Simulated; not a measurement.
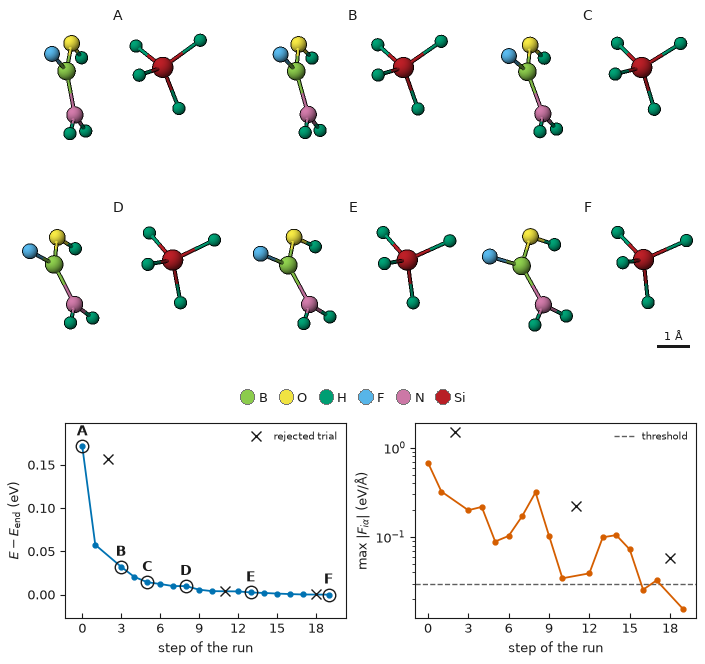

Frames of a relaxation of BSiNH₇OF, marked on the history of the run. Style: ball-and-stick. Shown at a tilt.

The run was meant to prepare an end point of a later path (reaction) calculation, from a guessed geometry; whether the relaxed structure still is that end point isn't judged here.

The calculation used RKS PBE/6-31G* in the program. Set-up: no spin polarisation; force threshold 0.03 eV/Å; at most 50 steps.

**What happens along the run?**

The atom that moves furthest after the best rigid fit is the F atom (1.16 Å). By element the largest moves are F 1.16 Å, H 0.60 Å, B 0.50 Å, O 0.36 Å, Si 0.34 Å, N 0.12 Å. Near-neighbour distances that change, for instance: H–Si 1.474 → 1.498 Å, B–O 1.394 → 1.378 Å. After 16 accepted moves (19 points after the start) the energy has fallen by 0.171 eV. The largest force component goes from 0.68 to 0.015 eV/Å. The line search rejected the trial steps at points 2, 11, 18 of the run, counted from 0. The forces were under the threshold at step 16 (counted from 0), but the run went on from there. Cost: 28 s on 2 threads of AMD EPYC 9B14 (Zen 4) (shared host), peak memory 0.19 GiB. From step 0 to 3: the O atom moves most (0.27 Å), energy −0.139 eV. From step 3 to 5: the F atom moves most (0.22 Å), energy −0.018 eV. From step 5 to 8: the F atom moves most (0.32 Å), energy −0.005 eV. From step 8 to 13: an H atom moves most (0.20 Å), energy −0.007 eV. From step 13 to 19: the F atom moves most (0.24 Å), energy −0.003 eV.

| step | E − E(0), eV | largest force component, eV/Å | note |
| --- | --- | --- | --- |
| 0 | 0.0000 | 0.6833 |  |
| 1 | -0.1136 | 0.3236 |  |
| 2 | -0.0143 | 1.5193 | rejected |
| 3 | -0.1391 | 0.1997 |  |
| 4 | -0.1507 | 0.2175 |  |
| 5 | -0.1568 | 0.0890 |  |
| 6 | -0.1590 | 0.1027 |  |
| 7 | -0.1613 | 0.1708 |  |
| 8 | -0.1614 | 0.3166 |  |
| 9 | -0.1655 | 0.1037 |  |
| 10 | -0.1672 | 0.0344 |  |
| 11 | -0.1666 | 0.2247 | rejected |
| 12 | -0.1675 | 0.0391 |  |
| 13 | -0.1687 | 0.0993 |  |
| 14 | -0.1693 | 0.1050 |  |
| 15 | -0.1700 | 0.0727 |  |
| 16 | -0.1706 | 0.0257 |  |
| 17 | -0.1711 | 0.0326 |  |
| 18 | -0.1710 | 0.0583 | rejected |
| 19 | -0.1712 | 0.0154 |  |

Limits of the set-up: the start holds two separate molecules, 2.2 Å apart at their closest, whose relative position is a soft coordinate and is computed without a dispersion correction.
